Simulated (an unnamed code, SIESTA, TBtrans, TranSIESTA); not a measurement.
# two Ca(111) faces with their outer planes 4.4 Å apart: electron transport

A study of how the conductance of two Ca(111) faces with their outer planes 4.4 Å apart changes with the level of theory. The current runs along the third cell vector; the first and last atoms are layers of the leads.

Calculated with SIESTA 5.4.2, TranSIESTA 5.4.2, TBtrans 5.4.2 and the unnamed code; PBE, numerical atomic orbitals (DZP), PseudoDojo norm-conserving files converted to PSML; other levels are named step by step, in the first sound run; inputs show where later runs differ.

## 1. Set-up

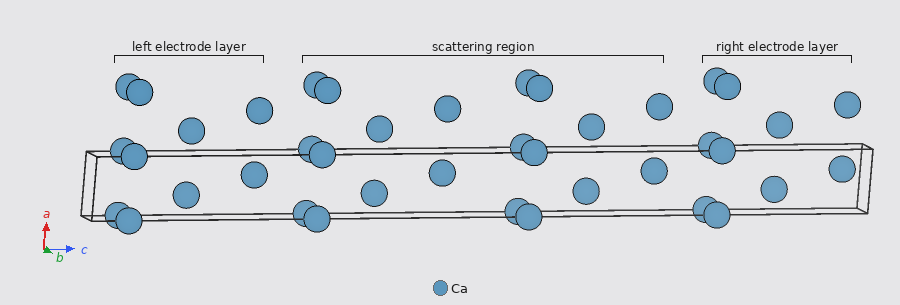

The starting structure, seen from the side, with the c axis across the page (calcium blue). 2×1×1 cells are drawn. Some periodic images of atoms are drawn too.

The cell holds 12 atoms: 12 Ca. Its edges and angles: a = 3.903 Å, b = 3.903 Å, c = 39.457 Å, α = 90.0°, β = 90.0°, γ = 60.0°. Regions: left electrode layer, 3 atoms (3 Ca); scattering region, 6 atoms (6 Ca); right electrode layer, 3 atoms (3 Ca). The structure's axis is c.

Coordinates:

```
Ca
1.0
     3.90323    0.00000    0.00000
     1.95161    3.38030    0.00000
     0.00000    0.00000   39.45671
Ca
12
Direct
  0.00000 0.00000 0.04039
  0.33333 0.33333 0.12116
  0.66667 0.66667 0.20193
  0.00000 0.00000 0.28270
  0.33333 0.33333 0.36347
  0.66667 0.66667 0.44424
  0.00000 0.00000 0.55576
  0.33333 0.33333 0.63653
  0.66667 0.66667 0.71730
  0.00000 0.00000 0.79807
  0.33333 0.33333 0.87884
  0.66667 0.66667 0.95961
```

## 2. Bulk run of the lead

The half-infinite leads enter through self-energies, which come from the Hamiltonian of one bulk principal layer. This run also gives the lead's Fermi level, to which the junction is matched.

Contents of ELEC.fdf:

```
SystemLabel ELEC
NumberOfAtoms 3
NumberOfSpecies 1
%block ChemicalSpeciesLabel
  1 20 Ca
%endblock ChemicalSpeciesLabel
LatticeConstant 1.0 Ang
%block LatticeVectors
  3.903229 0.000000 0.000000
  1.951615 3.380296 0.000000
  0.000000 0.000000 9.560920
%endblock LatticeVectors
AtomicCoordinatesFormat Ang
%block AtomicCoordinatesAndAtomicSpecies
  0.000000 0.000000 1.593487 1
  1.951615 1.126765 4.780460 1
  3.903229 2.253531 7.967434 1
%endblock AtomicCoordinatesAndAtomicSpecies
XC.Functional GGA
XC.Authors PBE
PAO.BasisSize DZP
PAO.EnergyShift 0.01 Ry
PAO.SplitNorm 0.15
Mesh.Cutoff 300 Ry
ElectronicTemperature 300 K
Spin non-polarized
MaxSCFIterations 200
SCF.MustConverge true
SCF.DM.Tolerance 0.0001
SCF.H.Tolerance 0.001 eV
SCF.Mixer.Method Pulay
SCF.Mixer.Weight 0.05
SCF.Mixer.History 10
WriteMullikenPop 1
%block kgrid.MonkhorstPack
  8 0 0 0.0
  0 8 0 0.0
  0 0 10 0.0
%endblock kgrid.MonkhorstPack
Diag.ParallelOverK true
TS.HS.Save true
TS.DE.Save true
```

Run with:

```sh
OMP_NUM_THREADS=1 mpirun -n 4 siesta ELEC.fdf > dzp.lead.out
```

The program printed:

```text
[set-up: chosen lines alone; mixer, timer, moment and ruler lines and repeats of a warning are left out throughout]
                           *  WELCOME TO SIESTA  *
reinit: Reading from file ELEC.fdf
reinit: System Label: ELEC
Semicore shell(s) with  8 electrons included in the valence for Ca
%block PAO.Basis                 # Define Basis set
# WARNING: This information might be incomplete!
Ca                    4                    # Species label, number of l-shells
 n=3   0   1                         # n, l, Nzeta
   3.189
   1.000
 n=4   0   2                         # n, l, Nzeta
   8.412      6.393
   1.000      1.000
 n=3   1   1                         # n, l, Nzeta
   3.626
   1.000
 n=4   1   1                         # n, l, Nzeta
   8.412
   1.000
%endblock PAO.Basis
siesta: System type = bulk
initatomlists: Number of atoms, orbitals, and projectors:      3    27    54
redata: Spin configuration                          = none
redata: Mesh Cutoff                                 =   300.0000 Ry
redata: Max. number of SCF Iter                     =      200
Total number of electrons:    30.000000
siesta: k-grid: Number of k-points = 360
Attempting to read DM from file... Failed...
InitMesh: MESH = 36 x 36 x 100 = 129600
InitMesh: Mesh cutoff (required, used) =   300.000   302.345 Ry
[...]
iscf     Eharris(eV)        E_KS(eV)     FreeEng(eV)     dDmax    Ef(eV) dHmax(eV)
   scf:    1    -3149.948983    -3156.139180    -3156.144256  0.453976 -3.015260  2.284363
   scf:    2    -3156.177379    -3156.158341    -3156.163428  0.010635 -3.021040  2.142447
   scf:    3    -3156.401813    -3156.292392    -3156.297595  0.144338 -3.104606  0.026425
   scf:    4    -3156.287525    -3156.290177    -3156.295389  0.018648 -3.119076  0.280747
   scf:    5    -3156.294271    -3156.292403    -3156.297604  0.016437 -3.110734  0.015495
   scf:    6    -3156.292416    -3156.292410    -3156.297611  0.000825 -3.110572  0.002522
mix: Pulay -- inversion failed, > SVD [rank/size] 3 / 5
   scf:    7    -3156.292410    -3156.292410    -3156.297611  0.000156 -3.110487  0.000029
   scf:    8    -3156.292410    -3156.292410    -3156.297611  0.000001 -3.110486  0.000026
SCF Convergence by DM+H criterion
max |DM_out - DM_in|         :     0.0000007185
max |H_out - H_in|      (eV) :     0.0000261076
SCF cycle converged after 8 iterations
[...]
siesta: E_KS(eV) =            -3156.2924
[...]
Max    0.000479    constrained
[...]
siesta: Final energy (eV):
siesta:  Band Struct. =    -806.712752
siesta:       Kinetic =    1058.421541
siesta:       Hartree =     788.598044
siesta:         Edftu =       0.000000
siesta:       Eso     =       0.000000
siesta:    Ext. field =       0.000000
siesta:         Exch. =    -551.104997
siesta:         Corr. =     -40.062578
siesta:     Bulk bias =       0.000000
siesta:   Exch.-corr. =    -591.167575
siesta:  Ion-electron =   -2885.791706
siesta:       Ion-ion =   -1526.352713
siesta:       Ekinion =       0.000000
siesta: D3 dispersion =       0.000000
siesta:         Total =   -3156.292410
siesta:         Fermi =      -3.110486
[...]
WARNING: BASIS_ENTHALPY and BASIS_HARRIS_ENTHALPY files are deprecated. They will be removed in future releases.
[...]
Mulliken Atomic Populations:
Atom #   charge [q] valence [e]  Species
     1     0.000008    9.999992  Ca
     2    -0.000016   10.000016  Ca
     3     0.000008    9.999992  Ca
--------------------
 Total     0.000000
[...]
Job completed
Job completed
```

Run time: 2.6 s. Hardware: 4 MPI ranks of Arm Neoverse V1, shared host; peak memory 0.66 GiB.

Numbers from this step:

```
free energy                                    : -3156.2976 eV
Fermi energy                                   : -3.110 eV
orbitals                                       : 27
largest coupling past the next principal layer : 0 eV
```

SIESTA lists orbital radii in bohr. The longest on the lead's atoms, 8.41 bohr, is 4.45 Å, so two such orbitals overlap up to 8.90 Å; the nearest atoms of layers two apart are 12.95 Å apart. The projectors of the pseudopotentials let the Hamiltonian reach a little farther than the overlap.

The open system couples each principal layer to its neighbours alone. The stored Hamiltonian has no element past the next layer.

## 3. The junction at zero bias, case PBE, DZP

This step: PBE, numerical atomic orbitals (DZP), PseudoDojo norm-conserving files converted to PSML; open system by non-equilibrium Green functions (TranSIESTA 5.4.2).

Now the junction itself. A periodic cycle gives a start, then the density is found from Green functions with open boundaries, summed on a complex contour that starts below the deepest valence shell.

Contents of DEV.fdf:

```
SystemLabel DEV
NumberOfAtoms 12
NumberOfSpecies 1
%block ChemicalSpeciesLabel
  1 20 Ca
%endblock ChemicalSpeciesLabel
LatticeConstant 1.0 Ang
%block LatticeVectors
  3.903229 0.000000 0.000000
  1.951615 3.380296 0.000000
  0.000000 0.000000 39.456708
%endblock LatticeVectors
AtomicCoordinatesFormat Ang
%block AtomicCoordinatesAndAtomicSpecies
  0.000000 0.000000 1.593487 1
  1.951615 1.126765 4.780460 1
  3.903229 2.253531 7.967434 1
  0.000000 0.000000 11.154407 1
  1.951615 1.126765 14.341381 1
  3.903229 2.253531 17.528354 1
  0.000000 0.000000 21.928354 1
  1.951615 1.126765 25.115328 1
  3.903229 2.253531 28.302301 1
  0.000000 0.000000 31.489275 1
  1.951615 1.126765 34.676248 1
  3.903229 2.253531 37.863222 1
%endblock AtomicCoordinatesAndAtomicSpecies
XC.Functional GGA
XC.Authors PBE
PAO.BasisSize DZP
PAO.EnergyShift 0.01 Ry
PAO.SplitNorm 0.15
Mesh.Cutoff 300 Ry
ElectronicTemperature 300 K
Spin non-polarized
MaxSCFIterations 200
SCF.MustConverge true
SCF.DM.Tolerance 0.002
SCF.H.Tolerance 0.03 eV
TS.SCF.DM.Tolerance 0.0001
TS.SCF.H.Tolerance 2.205e-04 Ry
SCF.Mixer.Method Pulay
SCF.Mixer.Weight 0.05
SCF.Mixer.History 10
WriteMullikenPop 1
%block kgrid.MonkhorstPack
  8 0 0 0.0
  0 8 0 0.0
  0 0 2 0.0
%endblock kgrid.MonkhorstPack
%block TS.Elecs
  Left
  Right
%endblock TS.Elecs
%block TS.Elec.Left
  HS ELEC.TSHS
  DM-init bulk
  chemical-potential Left
  semi-inf-direction -A3
  electrode-position 1
  bulk true
  Eta 0.0001 eV
  Out-of-core true
  tbt.Out-of-core false
%endblock TS.Elec.Left
%block TS.Elec.Right
  HS ELEC.TSHS
  DM-init bulk
  chemical-potential Right
  semi-inf-direction +A3
  electrode-position end -1
  bulk true
  Eta 0.0001 eV
  Out-of-core true
  tbt.Out-of-core false
%endblock TS.Elec.Right
%block TS.ChemPots
  Left
  Right
%endblock TS.ChemPots
%block TS.ChemPot.Left
  mu V/2
  contour.eq
    begin
      C-Left
      T-Left
    end
%endblock TS.ChemPot.Left
%block TS.Contour.C-Left
  part circle
  from -70.0 eV + V/2 to -10 kT + V/2
  points 40
  method g-legendre
%endblock TS.Contour.C-Left
%block TS.Contour.T-Left
  part tail
  from prev to inf
  points 10
  method g-fermi
%endblock TS.Contour.T-Left
%block TS.ChemPot.Right
  mu -V/2
  contour.eq
    begin
      C-Right
      T-Right
    end
%endblock TS.ChemPot.Right
%block TS.Contour.C-Right
  part circle
  from -70.0 eV - V/2 to -10 kT - V/2
  points 40
  method g-legendre
%endblock TS.Contour.C-Right
%block TS.Contour.T-Right
  part tail
  from prev to inf
  points 10
  method g-fermi
%endblock TS.Contour.T-Right
TS.Elecs.Neglect.Principal true
TS.Contours.Eq.Pole 2.5 eV
%block TS.Contours.nEq
  neq
%endblock TS.Contours.nEq
%block TS.Contour.nEq.neq
  part line
  from -|V|/2 - 5 kT to |V|/2 + 5 kT
  delta 0.02 eV
  method mid-rule
%endblock TS.Contour.nEq.neq
Diag.ParallelOverK true
SaveElectrostaticPotential true
DM.UseSaveDM true
SolutionMethod transiesta
TS.Voltage 0 eV
TS.SCF.dQ.Converge false
TS.Contours.nEq.Eta 0.005 eV
```

Run with:

```sh
OMP_NUM_THREADS=1 mpirun -n 4 siesta DEV.fdf > dzp.scf0.out
```

The program printed:

```text
[set-up: chosen lines alone; mixer, timer, moment and ruler lines and repeats of a warning are left out throughout]
                           *  WELCOME TO SIESTA  *
reinit: Reading from file DEV.fdf
reinit: System Label: DEV
Semicore shell(s) with  8 electrons included in the valence for Ca
# WARNING: This information might be incomplete!
siesta: System type = bulk
initatomlists: Number of atoms, orbitals, and projectors:     12   108   216
redata: Spin configuration                          = none
redata: Mesh Cutoff                                 =   300.0000 Ry
redata: Max. number of SCF Iter                     =      200
Total number of electrons:   120.000000
siesta: k-grid: Number of k-points = 77
Electrode: Left has very few k-points in the semi-infinite direction, at least 20 is recommended.
ts: Voltage                                         =    0.0000 Volts
ts: Electronic temperature                          =  300.000000 K
ts: Solution method                                 =    BTD
ts:           >> Electrodes <<
ts: >> Left
ts:   Semi-infinite direction for electrode         = negative wrt. E3
ts:   Chemical shift                                =    0.000000 eV
ts:   Electronic temperature                        =  300.000000 K
ts:   Bulk H, S in electrode region                 =    T
ts: >> Right
ts:   Semi-infinite direction for electrode         = positive wrt. E3
ts:   Chemical shift                                =    0.000000 eV
ts:   Electronic temperature                        =  300.000000 K
ts:   Bulk H, S in electrode region                 =    T
ts:            >> Residual contour <<
ts:    Number of poles                              =   16
ts:          >> Equilibrium contour <<
 Left principal cell is perfect!
 Right principal cell is perfect!
Attempting to read DM, EDM from TSDE file... Failed...
Attempting to read DM from file... Failed...
transiesta: Initialization run using siesta
InitMesh: MESH = 36 x 36 x 432 = 559872
InitMesh: Mesh cutoff (required, used) =   300.000   313.471 Ry
[...]
iscf     Eharris(eV)        E_KS(eV)     FreeEng(eV)     dDmax    Ef(eV) dHmax(eV)
   scf:    1   -12598.315743   -12623.444536   -12623.460543  0.620412 -2.970260 15.193904
   scf:    2   -12581.030746   -12611.824150   -12611.840247  0.289587 -3.242067 50.242831
   scf:    3   -12624.614554   -12624.405393   -12624.421593  0.254685 -3.007402  3.503778
   scf:    4   -12624.280106   -12624.387480   -12624.403839  0.031129 -3.012474  6.684342
   scf:    5   -12624.931212   -12624.692637   -12624.709514  0.090420 -3.133503  3.542074
   scf:    6   -12625.101878   -12624.930005   -12624.946683  0.112374 -3.383821  1.541824
   scf:    7   -12624.748811   -12624.904765   -12624.920341  0.079447 -3.429122  1.917299
   scf:    8   -12624.983945   -12624.952964   -12624.968730  0.021938 -3.437220  0.910265
   scf:    9   -12624.782140   -12624.919715   -12624.935891  0.053117 -3.456641  1.711582
   scf:   10   -12624.729828   -12624.916635   -12624.932509  0.075345 -3.435079  1.857411
   scf:   11   -12624.966072   -12624.945838   -12624.961590  0.013283 -3.441709  1.085045
   scf:   12   -12624.970115   -12624.966354   -12624.982358  0.022694 -3.455783  0.072223
   scf:   13   -12624.966354   -12624.966508   -12624.982538  0.002642 -3.458094  0.063988
   scf:   14   -12624.966417   -12624.966509   -12624.982539  0.001209 -3.459488  0.066688
   scf:   15   -12624.966527   -12624.966531   -12624.982565  0.000449 -3.460914  0.004232
SCF Convergence by DM+H criterion
max |DM_out - DM_in|         :     0.0004489424
max |H_out - H_in|      (eV) :     0.0042323352
SCF cycle converged after 15 iterations
[...]
*  WELCOME TO TRANSIESTA  *
[...]
transiesta: Initializing bulk DM in electrodes.
[...]
transiesta: Charge distribution, target =    120.00000
Total charge                  [Q]  :    119.98622
Device                        [D]  :     59.77710
Left                          [E1] :    29.77699
Left                 / device [C1] :     0.21606
Right                         [E2] :    29.77699
Right                / device [C2] :     0.21606
Other                         [O]  :      0.22301
Excess charge                [dQ]  : -1.37819E-02
ts-q:         D        E1        C1        E2        C2         dQ
ts-q:    59.829    29.777     0.247    29.777     0.247  0.992E-01
[...]
iscf     Eharris(eV)        E_KS(eV)     FreeEng(eV)     dDmax    Ef(eV) dHmax(eV)
ts-scf:    1   -15285.375211   -15284.793358   -15284.793358  0.013054 -3.460914  1.379804
ts-q:    59.567    29.777     0.157    29.777     0.158 -0.340E+00
ts-scf:    2   -15277.471400   -15282.326651   -15282.326651  0.079135 -3.460914  6.809019
ts-q:    59.796    29.777     0.219    29.777     0.218  0.104E-01
ts-scf:    3   -15285.890490   -15284.255093   -15284.255093  0.070312 -3.460914  0.863493
ts-q:    59.782    29.777     0.223    29.777     0.224  0.593E-02
ts-scf:    4   -15284.327703   -15284.294922   -15284.294922  0.006327 -3.460914  0.057788
ts-q:    59.782    29.777     0.223    29.777     0.221  0.333E-02
ts-scf:    5   -15284.251206   -15284.273641   -15284.273641  0.001057 -3.460914  0.083168
ts-q:    59.782    29.777     0.221    29.777     0.221  0.111E-02
ts-scf:    6   -15284.233790   -15284.254213   -15284.254213  0.000979 -3.460914  0.025548
ts-q:    59.785    29.777     0.222    29.777     0.222  0.623E-02
ts-scf:    7   -15284.306269   -15284.279364   -15284.279364  0.001410 -3.460914  0.054962
ts-q:    59.784    29.777     0.221    29.777     0.221  0.302E-02
ts-scf:    8   -15284.235642   -15284.258124   -15284.258124  0.000674 -3.460914  0.012021
ts-q:    59.779    29.777     0.218    29.777     0.218 -0.808E-02
ts-scf:    9   -15284.122132   -15284.192870   -15284.192870  0.001792 -3.460914  0.148258
ts-q:    59.784    29.777     0.221    29.777     0.221  0.406E-02
ts-scf:   10   -15284.341583   -15284.265125   -15284.265125  0.002144 -3.460914  0.020625
ts-q:    59.784    29.777     0.220    29.777     0.220  0.115E-02
ts-scf:   11   -15284.220449   -15284.243363   -15284.243363  0.000630 -3.460914  0.019680
ts-q:    59.783    29.777     0.220    29.777     0.220  0.833E-03
ts-scf:   12   -15284.249646   -15284.246574   -15284.246574  0.000524 -3.460914  0.025366
ts-q:    59.784    29.777     0.221    29.777     0.221  0.247E-02
ts-scf:   13   -15284.264864   -15284.255408   -15284.255408  0.000383 -3.460914  0.000217
ts-q:    59.784    29.777     0.221    29.777     0.221  0.247E-02
ts-scf:   14   -15284.255645   -15284.255525   -15284.255525  0.000003 -3.460914  0.000113
SCF Convergence by DM+H criterion
max |DM_out - DM_in|         :     0.0000033051
max |H_out - H_in|      (eV) :     0.0001129057
     Q(TS) - Q(dev)          :     0.0024740302
SCF cycle converged after 14 iterations
[...]
siesta: E_KS(eV) =           -12625.0239
[...]
Max    0.657618    constrained
[...]
Max    0.657618    constrained
[...]
transiesta: Charge distribution, target =    120.00000
Total charge                  [Q]  :    120.00247
Device                        [D]  :     59.78376
Left                          [E1] :    29.77699
Left                 / device [C1] :     0.22086
Right                         [E2] :    29.77699
Right                / device [C2] :     0.22087
Other                         [O]  :      0.22301
Excess charge                [dQ]  :  2.47403E-03
[...]
siesta: Final energy (eV):
siesta:  Band Struct. =   -3272.544638
siesta:       Kinetic =    4231.955113
siesta:       Hartree =    3451.996887
siesta:         Edftu =       0.000000
siesta:       Eso     =       0.000000
siesta:    Ext. field =       0.000000
siesta:         Exch. =   -2203.676453
siesta:         Corr. =    -160.045128
siesta:     Bulk bias =       0.000000
siesta:   Exch.-corr. =   -2363.721580
siesta:  Ion-electron =  -12183.606366
siesta:       Ion-ion =   -5761.647966
siesta:       Ekinion =       0.000000
siesta: D3 dispersion =       0.000000
siesta:         Total =  -12625.023913
ts:         E-dN  =       0.000000
ts:     Band Stru =   -1635.294782
ts:       Kinetic =    2116.317873
ts:      Ion-elec =  -12727.200737
ts:         Total =  -15284.255525
siesta:         Fermi =      -3.460914
siesta: Atomic forces (eV/Ang):
siesta:      1    0.000000    0.000000    0.000262
siesta:      2   -0.000000    0.000000    0.017530
siesta:      3    0.000003    0.000001    0.004854
siesta:      4   -0.000001   -0.000001   -0.000223
siesta:      5   -0.000001    0.000000    0.029521
siesta:      6    0.000004    0.000002    0.657618
siesta:      7   -0.000003   -0.000002   -0.657612
siesta:      8   -0.000000    0.000001   -0.029533
siesta:      9    0.000001    0.000000    0.000232
siesta:     10   -0.000003   -0.000002   -0.004856
siesta:     11   -0.000000    0.000000   -0.017529
siesta:     12    0.000000   -0.000000   -0.000265
siesta: ----------------------------------------
siesta:    Tot   -0.000000   -0.000000   -0.000001
[...]
WARNING: BASIS_ENTHALPY and BASIS_HARRIS_ENTHALPY files are deprecated. They will be removed in future releases.
[...]
Mulliken Atomic Populations:
Atom #   charge [q] valence [e]  Species
     1     0.000008    9.999992  Ca
     2    -0.000132   10.000132  Ca
     3     0.001198    9.998802  Ca
     4    -0.006244   10.006244  Ca
     5     0.018547    9.981453  Ca
     6    -0.014613   10.014613  Ca
     7    -0.014618   10.014618  Ca
     8     0.018549    9.981451  Ca
     9    -0.006243   10.006243  Ca
    10     0.001196    9.998804  Ca
    11    -0.000132   10.000132  Ca
    12     0.000008    9.999992  Ca
--------------------
 Total    -0.002474
[...]
Job completed
Job completed
```

The job ended after 20 s (4 MPI ranks; peak memory 0.8 GiB).

This step gave:

- orbitals: 108
- excess charge of the open region: 0.00247 e

The potential energy less E_F, planar mean oscillates, so the rows of the table below give means over windows of 3.2 Å about each position, cut where the curve ends. Its maxima inside the range that stand out by 2 % of the span (Å: eV): 3.2: 1.02, 6.3: 1.01, 9.6: 1.01, 12.8: 1.04, 15.9: 1.02, 19.7: 2.81, 23.6: 1.02, 26.8: 1.03, 29.9: 1.01, 33.1: 1.03, 36.4: 0.986. Its minima: 1.6: -15.2, 4.7: -15.3, 8.0: -15.0, 11.2: -15.0, 14.3: -15.2, 17.5: -15.5, 22.0: -15.2, 25.1: -15.2, 28.3: -15.3, 31.5: -15.3, 34.6: -15.1, 37.9: -15.2.

Electrostatic, planar mean. The potential energy less E_F, planar mean by z; means over each step:

```tsv
z (Å)	potential energy less E_F, planar mean (eV)
1.60	-4.62
4.80	-4.61
8.00	-4.61
11.20	-4.62
14.40	-4.58
17.60	-4.67
20.80	-3.27
24.00	-4.64
27.20	-4.62
30.40	-4.66
33.60	-4.65
36.80	-4.64
```

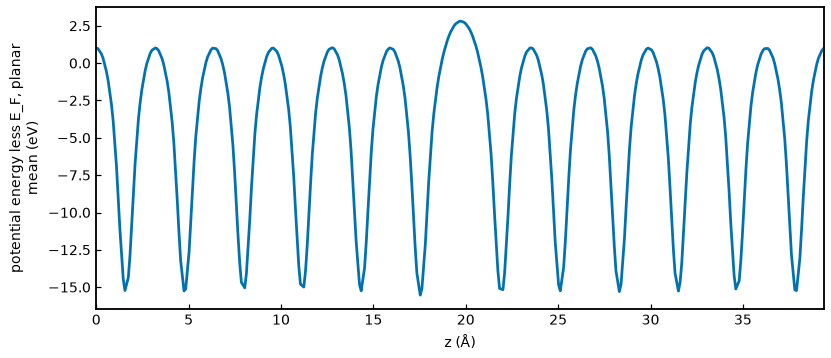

Potential energy less E_F, planar mean, plotted against z.

The open region is not held to a fixed charge; it ends 0.0025 electron over neutrality, which is small.

(Part 1 of 4 ends here.)

[Logs are printed without paths, hosts, clocks, repeated set-up lines and the standing remarks that a program may print on its own settings, such as how far it seeks lower states.]

[Hosts, paths, dates, database ids (printed as entryN), source tags and the programs' standing remarks are cut or masked in the printed files.]

[The hand estimate by Mott's formula is printed only where it lies within 25 % of the full integral.]
